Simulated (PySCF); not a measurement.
Input

```
{"job": {"kind": "epr"}, "charge": 0, "multiplicity": 3}
C     -3.168059    -0.332921     0.567183
C     -1.889630    -0.200175     0.335789
C     -0.623832    -0.068455     0.108707
C      0.631583     0.060987    -0.116324
C      1.897927     0.190145    -0.341446
C      3.176924     0.321303    -0.571228
```

Launched as:

```sh
OMP_NUM_THREADS=1 python probes_run.py task.json out
```

Geometry: PBE0-D3(BJ)/def2-SVP.

Theory: UKS B3LYP, IGLO-III on C, non-relativistic, mean-field spin-orbit, GIAO in PySCF 2.14.0, density-fitted response routines.

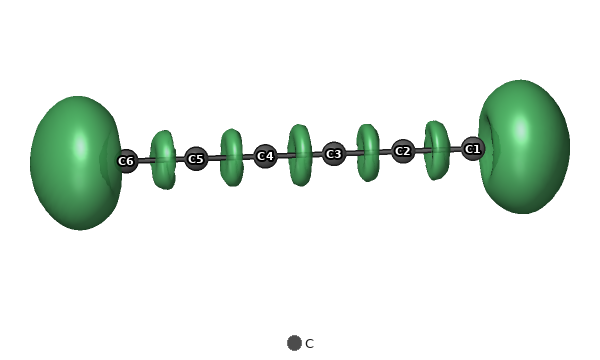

C6 (SMILES [C]=C=C=C=C=[C]) (triplet). Isosurface of the ELF at 0.85 (green), seen from one side. Only the valence region is drawn (cores and ρ < 0.01 e/Å³ removed).

Question: Identify the bonds, lone pairs and shells in this picture.

Answer: The surface consists of five regions between bonded C–C atoms (shared pairs) and two lobes on C, pointing away from the bonds (non-bonding electrons).

Values along some short contacts:
C–C (1.28 Å): the ELF peaks at about 0.90 between the atoms; a multiple bond.

The PySCF run behind this (6 atoms in its input) took 22 s on one thread of AMD EPYC 7B13, with a peak memory of 0.69 GiB. The host was shared with other jobs.
